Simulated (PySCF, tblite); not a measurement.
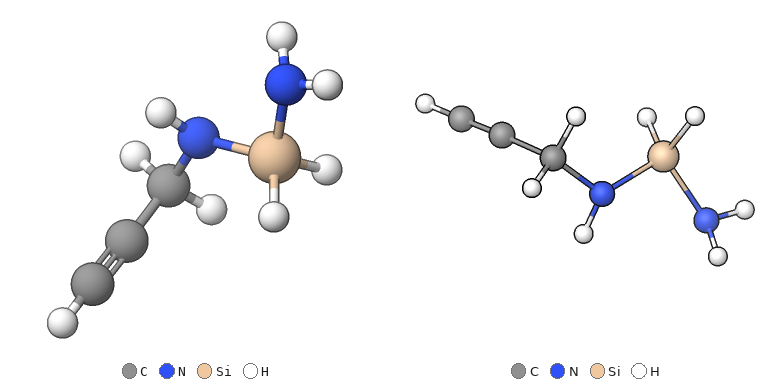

Both panels show the same species.

The computed structure is the end point of a GFN2-xTB optimisation. A GFN2-xTB frequency run at this geometry shows a minimum.

**Give the formula.**

C3H8N2Si, 14 atoms: 3 carbon, 8 hydrogen, 2 nitrogen and 1 silicon.

**Name functional groups in it.**

Among them: alkyne, Si–H bond, Si–N bond.

**What is its SMILES?**

C#CCN[SiH2]N

**Describe its rings.**

It has no ring.

The parts below concern this one geometry. Atoms keep their numbers from picture to picture.

### Shape

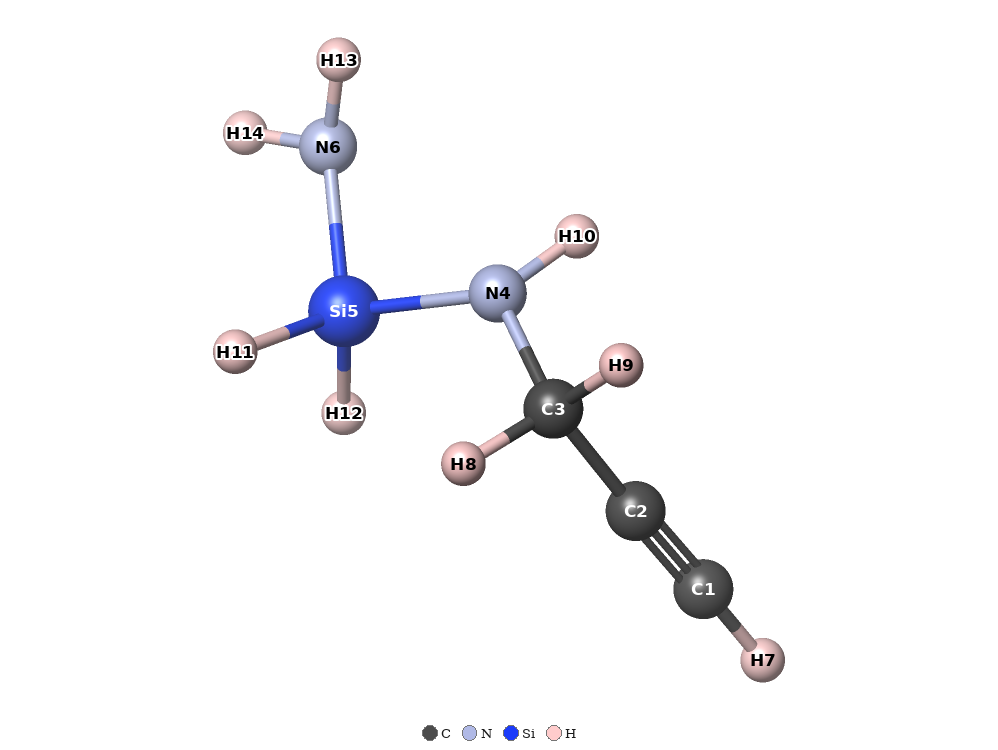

Numbered structure. A GFN2-xTB frequency run at this geometry shows a minimum.

What are the angles C1–C2–C3, C2–C1–H7, C2–C3–N4, C2–C3–H8, C2–C3–H9, C3–N4–Si5, N4–C3–H9, N4–Si5–H11, N4–Si5–H12, Si5–N4–H10, Si5–N6–H13, N6–Si5–H12?

```csv
angle,degrees
C1–C2–C3,175.8
C2–C1–H7,178.1
C2–C3–N4,113.2
C2–C3–H8,108.8
C2–C3–H9,108.8
C3–N4–Si5,121.9
N4–C3–H9,109.6
N4–Si5–H11,104.3
N4–Si5–H12,118.2
Si5–N4–H10,116.4
Si5–N6–H13,117.7
N6–Si5–H12,104.7
```

### Charges

The questions are on IAO charges. A GFN2-xTB frequency run at this geometry shows a minimum. Level of theory: PBE0/pcSseg-1, gas phase (PySCF 2.14.0).

List the IAO charges.

```tsv
atom	value (e)
C1	−0.25
C2	−0.05
C3	−0.16
N4	−0.68
Si5	1.02
N6	−0.84
H7	0.20
H8	0.16
H9	0.16
H10	0.26
H11	−0.18
H12	−0.17
H13	0.26
H14	0.26
```

### Bond orders

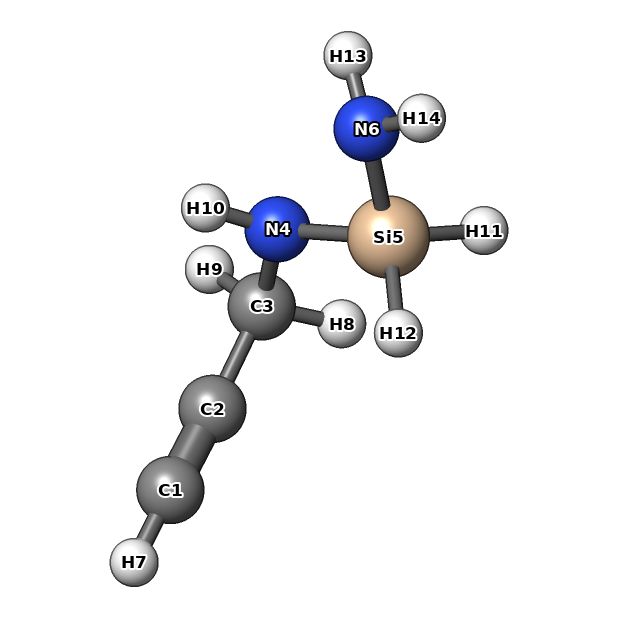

The thickness of each stick grows with its Mayer bond order. A GFN2-xTB frequency run at this geometry shows a minimum. Level of theory: PBE0/pcSseg-1 (PySCF 2.14.0).

**Which bond has the highest Mayer bond order?**

C1–C2, 2.60, at a length of 1.197 Å.

List the Mayer bond orders of C1–C2, C1–H7, C2–C3, C3–N4, C3–H8, C3–H9, N4–Si5, N4–H10, Si5–N6, Si5–H11, Si5–H12, N6–H13, N6–H14.

| bond | Mayer order | length (Å) |
| --- | --- | --- |
| C1–C2 | 2.60 | 1.197 |
| C1–H7 | 1.13 | 1.049 |
| C2–C3 | 1.02 | 1.454 |
| C3–N4 | 1.01 | 1.446 |
| C3–H8 | 0.93 | 1.094 |
| C3–H9 | 0.93 | 1.099 |
| N4–Si5 | 0.97 | 1.721 |
| N4–H10 | 0.93 | 1.010 |
| Si5–N6 | 1.04 | 1.725 |
| Si5–H11 | 0.87 | 1.472 |
| Si5–H12 | 0.89 | 1.467 |
| N6–H13 | 0.95 | 1.008 |
| N6–H14 | 0.95 | 1.006 |

### Electronic properties

A GFN2-xTB frequency run at this geometry shows a minimum. Method: ωB97X-D/def2-SVPD, gas phase (PySCF 2.14.0). Excitations: vertical, linear response.

Predict the main results.

- dipole moment: 0.88 D
- HOMO energy (Kohn–Sham orbital): −8.93 eV
- LUMO energy (Kohn–Sham orbital): 2.09 eV
- HOMO–LUMO gap: 11.02 eV
- mean static polarisability: 75.2 bohr³
- lowest vertical singlet excitation: 6.53 eV
- its oscillator strength: 0.013
- brightest of the 8 lowest singlets: 6.78 eV
- its oscillator strength: 0.03

The geometry is semi-empirical. Around Si such bond lengths and angles can be off by a tenth of an ångström or more and by several degrees, and values that hang on the shape move with them.

Wall-clock times with 14 atoms in the input: PBE0/pcSseg-1 NMR shielding in PySCF, 30 s; TDDFT wB97X-D/def2-SVPD in PySCF, 53 s. They ran on one thread of Arm Neoverse N1. The times give a sense of scale, and aren't a controlled comparison. The hosts were shared with other jobs.
